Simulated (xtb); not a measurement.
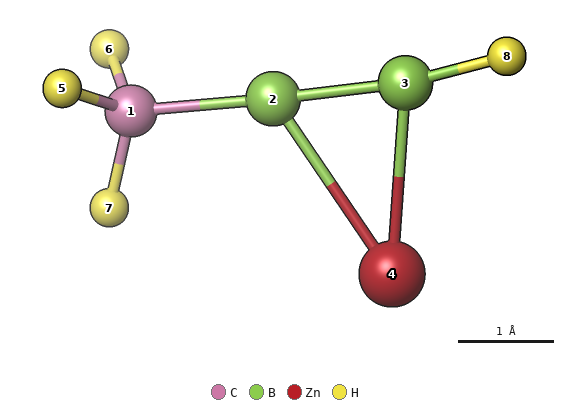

**Figure 1.** The structure (ball-and-stick view, seen at a tilt; atoms are numbered from 1 in the order of the input). Sticks mark near contacts.

## Calculation of the molecule and its ions, with input and output: CH$_{4}$B$_{2}$Zn

System: CH$_{4}$B$_{2}$Zn.
Method: GFN1-xTB (xtb 6.7.1 later snapshot).

The geometry was optimised with GFN2-xTB.

Input file (mol.xyz):
```
8

C     -0.05061500     1.27990000    -0.17417600
B      0.26746800    -0.24404100     0.08250500
B      0.61023800    -1.65709100     0.32431000
Zn    -1.42413000    -1.69116300    -0.03447800
H      0.14268300     1.91006000     0.69645800
H      0.53105400     1.69836800    -0.99799800
H     -1.10237300     1.43133800    -0.43556900
H      1.02567500    -2.72736100     0.53895800
```

Run as:
```bash
xtb mol.xyz --vipea --acc 0.001 --gfn 2 -P 1 > out.txt 2> xtb.err
```

Log:
```
* xtb version 6.7.1
   ID    Z sym.   atoms
    1    6 C      1
    2    5 B      2, 3
    3   30 Zn     4
    4    1 H      5-8

           -------------------------------------------------
          |                Calculation Setup                |
           -------------------------------------------------

          program call               : xtb mol.xyz --vipea --acc 0.001 --gfn 2 -P 1
          coordinate file            : mol.xyz
          omp threads                :                     1

           -------------------------------------------------
          |                 G F N 1 - x T B                 |
           -------------------------------------------------

      * Hamiltonian:
        H0-scaling (s, p, d)           1.850000    2.250000    2.000000
        zeta-weighting                 0.000000
      * Dispersion:
        s8                             2.400000
        a1                             0.630000
        a2                             5.000000
        s9                             0.000000
      * Repulsion:
        kExp                           1.500000
        rExp                           1.000000
      * Coulomb:
        alpha                          2.000000
        third order                    atomic
        anisotropic                    false
      * Halogen bond correction:
        rad-scale                      1.300000
        damping                        0.440000

          ...................................................
          :                      SETUP                      :
          :.................................................:
          :  # basis functions                  24          :
          :  # atomic orbitals                  24          :
          :  # shells                           16          :
          :  # electrons                        16          :
          :  # halogen bonds                     0          :
          :  max. iterations                   250          :
          :  Hamiltonian                  GFN1-xTB          :
          :  restarted?                      false          :
          :  GBSA solvation                  false          :
          :  PC potential                    false          :
          :  electronic temp.          300.0000000     K    :
          :  accuracy                    0.0010000          :
          :  -> integral cutoff          0.5500000E+02      :
          :  -> integral neglect         0.1000000E-10      :
          :  -> SCF convergence          0.1000000E-08 Eh   :
          :  -> wf. convergence          0.2000000E-07 e    :
          :  Broyden damping             0.4000000          :
          :  net charge                          0          :
          :  unpaired electrons                  0          :
          ...................................................

 iter      E             dE          RMSdq      gap      omega  full diag
   1     -7.9113669 -0.791137E+01  0.906E+00    1.83       0.0  T
   2     -7.9726811 -0.613142E-01  0.581E+00    2.14       1.0  T
   3     -7.9734269 -0.745796E-03  0.186E+00    2.02       1.0  T
   4     -7.9741738 -0.746897E-03  0.848E-02    2.06       1.0  T
   5     -7.9741898 -0.160556E-04  0.263E-02    2.06       1.3  T
   6     -7.9741909 -0.109035E-05  0.379E-03    2.06       9.3  T
   7     -7.9741909 -0.192665E-07  0.110E-03    2.06      32.2  T
   8     -7.9741909 -0.229046E-08  0.463E-04    2.06      76.4  T
   9     -7.9741909 -0.209512E-09  0.621E-05    2.06     569.8  T
  10     -7.9741909 -0.442579E-11  0.116E-05    2.06    3060.2  T
  11     -7.9741909 -0.242473E-12  0.531E-07    2.06   66540.3  T
  12     -7.9741909  0.976996E-14  0.216E-07    2.06  100000.0  T
  13     -7.9741909 -0.355271E-14  0.120E-09    2.06  100000.0  T
  14     -7.9741909  0.355271E-14  0.121E-10    2.06  100000.0  T

   *** convergence criteria satisfied after 14 iterations ***

         #    Occupation            Energy/Eh            Energy/eV
      -------------------------------------------------------------
         1        2.0000           -0.6147691             -16.7287
         2        2.0000           -0.5526027             -15.0371
         3        2.0000           -0.5086130             -13.8401
         4        2.0000           -0.5062407             -13.7755
         5        2.0000           -0.5053617             -13.7516
         6        2.0000           -0.4472835             -12.1712
         7        2.0000           -0.4220504             -11.4846
         8        2.0000           -0.3433462              -9.3429 (HOMO)
         9                         -0.2675213              -7.2796 (LUMO)
        10                         -0.1906008              -5.1865
        11                         -0.1375648              -3.7433
        12                         -0.1240763              -3.3763
        13                         -0.1158794              -3.1532
       ...                                ...                  ...
        24                          1.2306795              33.4885
      -------------------------------------------------------------
                  HL-Gap            0.0758249 Eh            2.0633 eV
             Fermi-level           -0.3054338 Eh           -8.3113 eV

 SCC (total)                   0 d,  0 h,  0 min,  0.004 sec
 SCC setup                      ...        0 min,  0.000 sec (  1.667%)
 Dispersion                     ...        0 min,  0.000 sec (  0.751%)
 classical contributions        ...        0 min,  0.000 sec (  0.162%)
 integral evaluation            ...        0 min,  0.001 sec ( 20.700%)
 iterations                     ...        0 min,  0.002 sec ( 37.908%)
 molecular gradient             ...        0 min,  0.002 sec ( 36.765%)
 printout                       ...        0 min,  0.000 sec (  1.775%)

         :::::::::::::::::::::::::::::::::::::::::::::::::::::
         ::                     SUMMARY                     ::
         :::::::::::::::::::::::::::::::::::::::::::::::::::::
         :: total energy              -7.846318084909 Eh    ::
         :: gradient norm              0.011443104888 Eh/a0 ::
         :: HOMO-LUMO gap              2.063301743934 eV    ::
         ::.................................................::
         :: SCC energy                -7.974190925387 Eh    ::
         :: -> electrostatic           0.001757993550 Eh    ::
         :: repulsion energy           0.130030547218 Eh    ::
         :: dispersion energy         -0.002157706740 Eh    ::
         :: halogen bond corr.         0.000000000000 Eh    ::
         :: add. restraining           0.000000000000 Eh    ::
         :: total charge               0.000000000000 e     ::
         :::::::::::::::::::::::::::::::::::::::::::::::::::::

           -------------------------------------------------
          |        vertical delta SCC IP calculation        |
           -------------------------------------------------

 iter      E             dE          RMSdq      gap      omega  full diag
   1     -7.4932630 -0.749326E+01  0.217E+00    2.06       0.0  T
   2     -7.5143163 -0.210533E-01  0.111E+00    2.38       1.0  T
   3     -7.5164243 -0.210802E-02  0.598E-01    2.29       1.0  T
   4     -7.5164320 -0.769656E-05  0.191E-01    2.24       1.0  T
   5     -7.5162191  0.212913E-03  0.205E-01    2.32       1.0  T
   6     -7.5165942 -0.375126E-03  0.482E-02    2.28       1.0  T
   7     -7.5166122 -0.179987E-04  0.221E-02    2.27       1.6  T
   8     -7.5166171 -0.486695E-05  0.320E-03    2.27      11.0  T
   9     -7.5166172 -0.712916E-07  0.138E-03    2.27      25.6  T
  10     -7.5166172 -0.175230E-07  0.430E-04    2.27      82.3  T
  11     -7.5166172 -0.119140E-08  0.176E-04    2.27     201.0  T
  12     -7.5166172 -0.277051E-09  0.964E-06    2.27    3667.7  T
  13     -7.5166172 -0.801137E-12  0.209E-06    2.27   16907.2  T
  14     -7.5166172 -0.373035E-13  0.462E-07    2.27   76510.6  T
  15     -7.5166172 -0.976996E-14  0.499E-09    2.27  100000.0  T
  16     -7.5166172  0.150990E-13  0.184E-10    2.27  100000.0  T
     SCC iter.                  ...        0 min,  0.002 sec
     gradient                   ...        0 min,  0.002 sec
------------------------------------------------------------------------
empirical IP shift (eV):    4.8455
delta SCC IP (eV):    7.6057
------------------------------------------------------------------------
           -------------------------------------------------
          |        vertical delta SCC EA calculation        |
           -------------------------------------------------

 iter      E             dE          RMSdq      gap      omega  full diag
   1     -8.1001067 -0.810011E+01  0.373E+00    2.20       0.0  T
   2     -8.1385084 -0.384017E-01  0.196E+00    1.97       1.0  T
   3     -8.1413710 -0.286258E-02  0.967E-01    1.85       1.0  T
   4     -8.1432338 -0.186279E-02  0.631E-01    1.77       1.0  T
   5     -8.1433568 -0.123043E-03  0.479E-01    1.78       1.0  T
   6     -8.1434078 -0.509184E-04  0.242E-01    1.80       1.0  T
   7     -8.1434435 -0.357133E-04  0.107E-01    1.80       1.0  T
   8     -8.1434491 -0.565208E-05  0.496E-02    1.80       1.0  T
   9     -8.1434516 -0.248992E-05  0.105E-02    1.80       3.4  T
  10     -8.1434517 -0.111749E-06  0.305E-03    1.80      11.6  T
  11     -8.1434517 -0.705800E-08  0.206E-03    1.80      17.2  T
  12     -8.1434517 -0.532016E-08  0.339E-04    1.80     104.2  T
  13     -8.1434517 -0.168848E-09  0.113E-04    1.80     314.2  T
  14     -8.1434517 -0.137739E-10  0.390E-05    1.80     907.4  T
  15     -8.1434517 -0.177458E-11  0.339E-06    1.80   10435.7  T
  16     -8.1434517 -0.248690E-13  0.743E-07    1.80   47555.3  T
  17     -8.1434517  0.888178E-14  0.745E-09    1.80  100000.0  T
  18     -8.1434517  0.532907E-14  0.516E-10    1.80  100000.0  T
     SCC iter.                  ...        0 min,  0.001 sec
     gradient                   ...        0 min,  0.002 sec
------------------------------------------------------------------------
empirical EA shift (eV):    4.8455
delta SCC EA (eV):   -0.2397
------------------------------------------------------------------------
           -------------------------------------------------
          |                Property Printout                |
           -------------------------------------------------

    * Orbital Energies and Occupations

         #    Occupation            Energy/Eh            Energy/eV
      -------------------------------------------------------------
         1        2.0000           -0.4496071             -12.2344
         2        2.0000           -0.3659246              -9.9573
         3        2.0000           -0.3445643              -9.3761
         4        2.0000           -0.3426691              -9.3245
         5        2.0000           -0.3229533              -8.7880
         6        2.0000           -0.2732146              -7.4345
         7        2.0000           -0.2473171              -6.7298
         8        2.0000           -0.1536552              -4.1812
         9        1.0000           -0.0855913              -2.3291 (HOMO)
        10                         -0.0193536              -0.5266 (LUMO)
        11                          0.0343478               0.9347
        12                          0.0376350               1.0241
        13                          0.0630510               1.7157
        14                          0.1091159               2.9692
        15                          0.1100030               2.9933
        16                          0.1165595               3.1717
        17                          0.1808294               4.9206
        18                          0.2355203               6.4088
        19                          0.3799672              10.3394
        20                          0.4416564              12.0181
       ...                                ...                  ...
        24                          1.4260624              38.8051
      -------------------------------------------------------------
                  HL-Gap            0.0662378 Eh            1.8024 eV
             Fermi-level           -0.0860479 Eh           -2.3415 eV

  Mulliken/CM5 charges         n(s)   n(p)   n(d)
     1     -0.11357 -0.19588   1.007  3.107  0.000
     2     -0.08744 -0.23771   1.022  2.066  0.000
     3     -0.14773 -0.35311   0.970  2.177  0.000
     4     -0.58125 -0.41891   1.726  0.856  0.000
     5     -0.01654  0.03870   1.017  0.000  0.000
     6     -0.01688  0.03848   1.017  0.000  0.000
     7      0.01388  0.06929   0.986  0.000  0.000
     8     -0.05046  0.05915   1.050  0.000  0.000

Wiberg/Mayer (AO) data.
largest (>0.10) Wiberg bond orders for each atom

 ---------------------------------------------------------------------------
     #   Z sym  total        # sym  WBO       # sym  WBO       # sym  WBO
 ---------------------------------------------------------------------------
     1   6      3.966 --     5      0.980     6      0.979     2      0.966
                             7      0.956
     2   5      3.530 --     3      1.884     1      0.966     4      0.624
     3   5      3.604 --     2      1.884     8      0.836     4      0.808
     4  30      1.619 --     3      0.808     2      0.624     8      0.117
     5   1      1.019 --     1      0.980
     6   1      1.020 --     1      0.979
     7   1      1.005 --     1      0.956
     8   1      0.995 --     3      0.836     4      0.117
 ---------------------------------------------------------------------------

Topologies differ in total number of bonds
Writing topology from bond orders to xtbtopo.mol

 dipole moment from electron density (au)
     X       Y       Z
   1.0169   2.5929  -0.1587  total (Debye):    7.091

           -------------------------------------------------
          | TOTAL ENERGY               -8.015578907168 Eh   |
          | GRADIENT NORM               0.087669275247 Eh/α |
          | HOMO-LUMO GAP               1.802421254965 eV   |
           -------------------------------------------------

------------------------------------------------------------------------
------------------------------------------------------------------------
 total:
 *  cpu-time:     0 d,  0 h,  0 min,  0.017 sec
 * ratio c/w:     1.000 speedup
 SCF:
 *  cpu-time:     0 d,  0 h,  0 min,  0.012 sec
 * ratio c/w:     1.000 speedup
```

Standard error:
```
normal termination of xtb
```

Summary:

- outcome: converged
- electrons treated: 16
- total energy: −7.846318 hartree
- dispersion energy: −0.002158 hartree
- basis functions: 24
- hardware: 1 thread of Arm Neoverse V1, 24 GiB of memory available, shared host
- peak memory: 0.073 GiB
